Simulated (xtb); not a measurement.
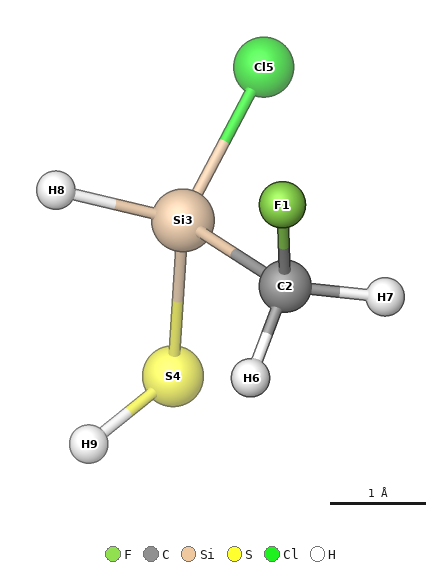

Figure 1. The starting structure (ball-and-stick view, seen at a tilt; atoms are numbered from 1 in the order of the input).

CH4ClFSSi: geometry relaxation (part 1 of 3)

System: CH4ClFSSi.
Method: GFN2-xTB (xtb 6.7.1 later snapshot).

Input file (geom.xyz):
```
9

F     -3.11098000    -0.56037000    -0.05390000
C     -1.97180000    -1.28625000    -0.32684000
Si    -0.46013000    -0.11878000    -0.45613000
S      1.09073000    -1.39268000    -1.23878000
Cl     0.04765000     0.62107000     1.34094000
H     -2.15967000    -1.81997000    -1.26159000
H     -1.87203000    -2.02282000     0.47627000
H     -0.72220000     0.95963000    -1.39636000
H      0.66134000    -1.40245000    -2.49044000
```

File .CHRG:
```
0
```

File .UHF:
```
0
```

Command:
```bash
xtb geom.xyz -o tight | tee xtb.out
```

Log:
```
* xtb version 6.7.1
   ID    Z sym.   atoms
    1    9 F      1
    2    6 C      2
    3   14 Si     3
    4   16 S      4
    5   17 Cl     5
    6    1 H      6-9

           -------------------------------------------------
          |                Calculation Setup                |
           -------------------------------------------------

          program call               : xtb geom.xyz -o tight
          coordinate file            : geom.xyz
          omp threads                :                     1

           -------------------------------------------------
          |                 G F N 2 - x T B                 |
           -------------------------------------------------

      * Hamiltonian:
        H0-scaling (s, p, d)           1.850000    2.230000    2.230000
        zeta-weighting                 0.500000
      * Dispersion:
        s8                             2.700000
        a1                             0.520000
        a2                             5.000000
        s9                             5.000000
      * Repulsion:
        kExp                           1.500000    1.000000
        rExp                           1.000000
      * Coulomb:
        alpha                          2.000000
        third order                    shell-resolved
        anisotropic                    true
        a3                             3.000000
        a5                             4.000000
        cn-shift                       1.200000
        cn-exp                         4.000000
        max-rad                        5.000000

          ...................................................
          :                      SETUP                      :
          :.................................................:
          :  # basis functions                  42          :
          :  # atomic orbitals                  39          :
          :  # shells                           17          :
          :  # electrons                        32          :
          :  max. iterations                   250          :
          :  Hamiltonian                  GFN2-xTB          :
          :  restarted?                      false          :
          :  GBSA solvation                  false          :
          :  PC potential                    false          :
          :  electronic temp.          300.0000000     K    :
          :  accuracy                    1.0000000          :
          :  -> integral cutoff          0.2500000E+02      :
          :  -> integral neglect         0.1000000E-07      :
          :  -> SCF convergence          0.1000000E-05 Eh   :
          :  -> wf. convergence          0.1000000E-03 e    :
          :  Broyden damping             0.4000000          :
          :  net charge                          0          :
          :  unpaired electrons                  0          :
          ...................................................

 iter      E             dE          RMSdq      gap      omega  full diag
   1    -18.4630533 -0.184631E+02  0.734E+00    5.71       0.0  T
   2    -18.5530255 -0.899722E-01  0.356E+00    4.63       1.0  T
   3    -18.5639715 -0.109460E-01  0.279E+00    5.36       1.0  T
   4    -18.5743762 -0.104047E-01  0.995E-01    4.67       1.0  T
   5    -18.5796513 -0.527506E-02  0.514E-01    4.93       1.0  T
   6    -18.5796355  0.157802E-04  0.206E-01    4.96       1.0  T
   7    -18.5798261 -0.190567E-03  0.798E-02    4.90       1.0  T
   8    -18.5798420 -0.159078E-04  0.411E-02    4.92       1.0  T
   9    -18.5798481 -0.614194E-05  0.234E-02    4.91       1.4  T
  10    -18.5798495 -0.135500E-05  0.165E-02    4.91       2.0  T
  11    -18.5798502 -0.718930E-06  0.963E-03    4.91       3.5  T
  12    -18.5798505 -0.328248E-06  0.243E-03    4.91      13.7  T
  13    -18.5798505 -0.471433E-08  0.566E-04    4.91      58.9  T
  14    -18.5798505 -0.119183E-08  0.340E-04    4.91      98.1  T

   *** convergence criteria satisfied after 14 iterations ***

         #    Occupation            Energy/Eh            Energy/eV
      -------------------------------------------------------------
         1        2.0000           -1.0785199             -29.3480
       ...           ...                  ...                  ...
        10        2.0000           -0.4846328             -13.1875
        11        2.0000           -0.4700663             -12.7912
        12        2.0000           -0.4657664             -12.6741
        13        2.0000           -0.4629095             -12.5964
        14        2.0000           -0.4452397             -12.1156
        15        2.0000           -0.4303608             -11.7107
        16        2.0000           -0.3998340             -10.8800 (HOMO)
        17                         -0.2193452              -5.9687 (LUMO)
        18                         -0.2133890              -5.8066
        19                         -0.1866956              -5.0802
        20                         -0.1705404              -4.6406
        21                         -0.1040278              -2.8307
       ...                                ...                  ...
        39                          0.7643471              20.7989
      -------------------------------------------------------------
                  HL-Gap            0.1804887 Eh            4.9113 eV
             Fermi-level           -0.3095896 Eh           -8.4244 eV

 SCC (total)                   0 d,  0 h,  0 min,  0.007 sec
 SCC setup                      ...        0 min,  0.000 sec (  0.944%)
 Dispersion                     ...        0 min,  0.000 sec (  0.400%)
 classical contributions        ...        0 min,  0.000 sec (  0.092%)
 integral evaluation            ...        0 min,  0.001 sec ( 12.667%)
 iterations                     ...        0 min,  0.004 sec ( 63.191%)
 molecular gradient             ...        0 min,  0.001 sec ( 21.571%)
 printout                       ...        0 min,  0.000 sec (  0.979%)

         :::::::::::::::::::::::::::::::::::::::::::::::::::::
         ::                     SUMMARY                     ::
         :::::::::::::::::::::::::::::::::::::::::::::::::::::
         :: total energy             -18.493548478214 Eh    ::
         :: gradient norm              0.008419044751 Eh/a0 ::
         :: HOMO-LUMO gap              4.911348651500 eV    ::
         ::.................................................::
         :: SCC energy               -18.579841765339 Eh    ::
         :: -> isotropic ES            0.040149811633 Eh    ::
         :: -> anisotropic ES         -0.001853088703 Eh    ::
         :: -> anisotropic XC         -0.002469740816 Eh    ::
         :: -> dispersion             -0.006564362959 Eh    ::
         :: repulsion energy           0.086293287125 Eh    ::
         :: add. restraining           0.000000000000 Eh    ::
         :: total charge              -0.000000000000 e     ::
         :::::::::::::::::::::::::::::::::::::::::::::::::::::

      -----------------------------------------------------------
     |                   =====================                   |
     |                        A N C O P T                        |
     |                   =====================                   |
     |               Approximate Normal Coordinate               |
     |                Rational Function Optimizer                |
      -----------------------------------------------------------

          ...................................................
          :                      SETUP                      :
          :.................................................:
          :   optimization level             tight          :
          :   max. optcycles                   200          :
          :   ANC micro-cycles                  20          :
          :   degrees of freedom                21          :
          :.................................................:
          :   RF solver                   davidson          :
          :   write xtbopt.log                true          :
          :   linear?                        false          :
          :   energy convergence         0.1000000E-05 Eh   :
          :   grad. convergence          0.8000000E-03 Eh/α :
          :   maximum RF displ.          1.0000000          :
          :   Hlow (freq-cutoff)         0.1000000E-01      :
          :   Hmax (freq-cutoff)         5.0000000          :
          :   S6 in model hess.         20.0000000          :
          ...................................................

generating ANC from exact Hessian ...
Using Lindh-Hessian (1995)
 Shifting diagonal of input Hessian by    9.2264481021305817E-003
 Lowest  eigenvalues of input Hessian
    0.000000    0.000000    0.000000    0.000000    0.000000    0.000000
    0.010000    0.011330    0.012477    0.013362    0.014411    0.017228
    0.021401    0.025292    0.047683    0.049615    0.102295    0.142405
 Highest eigenvalues
    0.440226    0.570139    0.859433    0.922298    1.065848    1.384595

........................................................................
.............................. CYCLE    1 ..............................
........................................................................

 iter      E             dE          RMSdq      gap      omega  full diag
   1    -18.5798505 -0.185799E+02  0.164E-04    4.91       0.0  T
   2    -18.5798505 -0.381633E-10  0.129E-04    4.91     259.4  T
   3    -18.5798505 -0.356408E-10  0.102E-04    4.91     326.6  T
     SCC iter.                  ...        0 min,  0.001 sec
     gradient                   ...        0 min,  0.001 sec
 * total energy  :   -18.4935485 Eh     change       -0.3043894E-09 Eh
   gradient norm :     0.0084179 Eh/α   predicted     0.0000000E+00 (-100.00%)
   displ. norm   :     0.2669686 α      lambda       -0.1198458E-02
   maximum displ.:     0.1759639 α      in ANC's #3, #2, #5, ...

........................................................................
.............................. CYCLE    2 ..............................
........................................................................

 iter      E             dE          RMSdq      gap      omega  full diag
   1    -18.5791019 -0.185791E+02  0.509E-01    4.82       0.0  T
   2    -18.5791283 -0.263679E-04  0.327E-01    4.84       1.0  T
   3    -18.5790646  0.636844E-04  0.127E-01    4.80       1.0  T
   4    -18.5791386 -0.740660E-04  0.756E-02    4.83       1.0  T
   5    -18.5791500 -0.113656E-04  0.204E-02    4.83       1.6  T
   6    -18.5791504 -0.373411E-06  0.163E-02    4.83       2.0  T
   7    -18.5791510 -0.592236E-06  0.110E-02    4.83       3.0  T
   8    -18.5791514 -0.406699E-06  0.546E-03    4.83       6.1  T
   9    -18.5791514 -0.501612E-07  0.246E-03    4.83      13.5  T
  10    -18.5791514 -0.544856E-08  0.121E-03    4.83      27.7  T
  11    -18.5791514 -0.196566E-08  0.585E-04    4.83      57.0  T
  12    -18.5791514 -0.130377E-08  0.213E-04    4.83     156.3  T
     SCC iter.                  ...        0 min,  0.003 sec
     gradient                   ...        0 min,  0.001 sec
 * total energy  :   -18.4940011 Eh     change       -0.4526520E-03 Eh
   gradient norm :     0.0075844 Eh/α   predicted    -0.6419363E-03 (  41.82%)
   displ. norm   :     0.1106839 α      lambda       -0.3808762E-03
   maximum displ.:     0.0587912 α      in ANC's #5, #3, #8, ...

........................................................................
.............................. CYCLE    3 ..............................
........................................................................

 iter      E             dE          RMSdq      gap      omega  full diag
   1    -18.5793387 -0.185793E+02  0.270E-01    4.89       0.0  T
   2    -18.5793431 -0.439531E-05  0.167E-01    4.88       1.0  T
   3    -18.5793418  0.138243E-05  0.431E-02    4.88       1.0  T
   4    -18.5793442 -0.246432E-05  0.261E-02    4.87       1.3  T
   5    -18.5793454 -0.119202E-05  0.100E-02    4.88       3.3  T
   6    -18.5793457 -0.233044E-06  0.783E-03    4.88       4.3  T
   7    -18.5793457 -0.773537E-07  0.594E-03    4.88       5.6  T
   8    -18.5793458 -0.110600E-06  0.311E-03    4.88      10.7  T
   9    -18.5793459 -0.277689E-07  0.126E-03    4.88      26.4  T
  10    -18.5793459 -0.230942E-08  0.591E-04    4.88      56.4  T
  11    -18.5793459 -0.391310E-09  0.159E-04    4.88     210.0  T
     SCC iter.                  ...        0 min,  0.003 sec
     gradient                   ...        0 min,  0.001 sec
 * total energy  :   -18.4941652 Eh     change       -0.1640405E-03 Eh
   gradient norm :     0.0044246 Eh/α   predicted    -0.1927701E-03 (  17.51%)
   displ. norm   :     0.0561364 α      lambda       -0.9622695E-04
   maximum displ.:     0.0371861 α      in ANC's #7, #6, #1, ...

........................................................................
.............................. CYCLE    4 ..............................
........................................................................

 iter      E             dE          RMSdq      gap      omega  full diag
   1    -18.5797093 -0.185797E+02  0.151E-01    4.88       0.0  T
   2    -18.5797111 -0.180714E-05  0.962E-02    4.89       1.0  T
   3    -18.5797115 -0.366450E-06  0.212E-02    4.89       1.6  T
   4    -18.5797117 -0.191923E-06  0.868E-03    4.89       3.8  T
   5    -18.5797117 -0.394768E-07  0.372E-03    4.89       9.0  T
   6    -18.5797117 -0.118706E-07  0.174E-03    4.89      19.2  T
   7    -18.5797117 -0.284752E-08  0.138E-03    4.89      24.1  T
   8    -18.5797117 -0.611013E-08  0.790E-04    4.89      42.2  T
   9    -18.5797117 -0.156126E-08  0.291E-04    4.89     114.6  T
     SCC iter.                  ...        0 min,  0.003 sec
     gradient                   ...        0 min,  0.001 sec
 * total energy  :   -18.4942184 Eh     change       -0.5318250E-04 Eh
   gradient norm :     0.0029975 Eh/α   predicted    -0.4826681E-04 (  -9.24%)
   displ. norm   :     0.0634103 α      lambda       -0.5024453E-04
   maximum displ.:     0.0399818 α      in ANC's #1, #3, #7, ...
```

Time and hardware: the xtb run behind this (9 atoms in its input) took 0.09 s (wall time) on one thread of Arm Neoverse V2. The host was shared with other jobs.
